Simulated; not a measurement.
# Electron bands of blue phosphorene 3 layers

Blue phosphorene 3 layers, a = 3.253 Å in the plane. The plot shows bands computed with PBE (a plane-wave cutoff of 420 eV and 18 × 18 × 1 k-points). Zero is the top of the valence band.

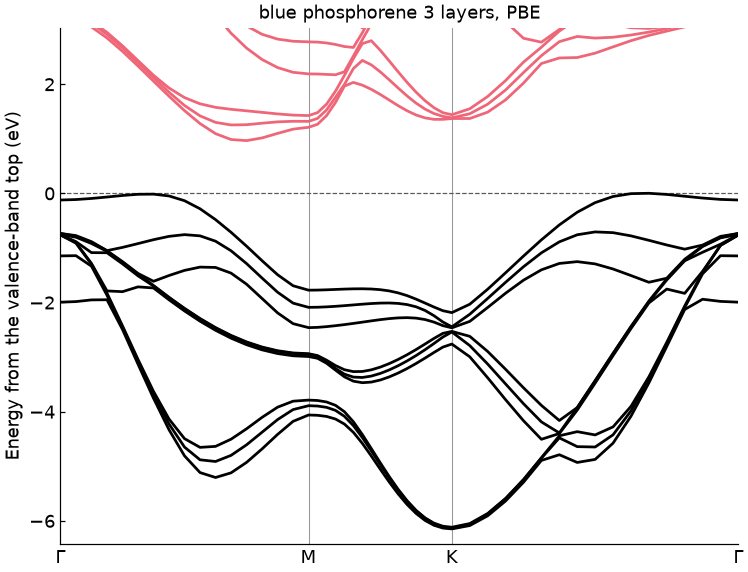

On the lines shown, the highest filled state is between Γ and K (about 31 % of the way from Γ), the lowest empty one between M and Γ (about 25 % of the way from M). That makes an indirect gap of 0.96 eV. Vertical transitions start at 1.56 eV, between M and Γ (about 44 % of the way from M). The top valence bands (9 of them) reach down to −6.1 eV. PBE as a rule gives too small a gap, so the measured one is probably larger.

| point | highest filled (eV) | lowest empty (eV) | difference (eV) |
| --- | --- | --- | --- |
| Γ | −0.12 | 3.22 | 3.35 |
| M | −1.78 | 1.21 | 2.98 |
| K | −2.19 | 1.37 | 3.56 |

Some of these levels lie outside the frame of the plot.

The run (SCF, bands and DOS, PBE-D3(BJ), P, 6 atoms, k-mesh 18×18×1, cutoff 420 eV) took 39 s on 2 threads of Intel Xeon at 2.50GHz (Skylake/Cascade Lake), shared host.
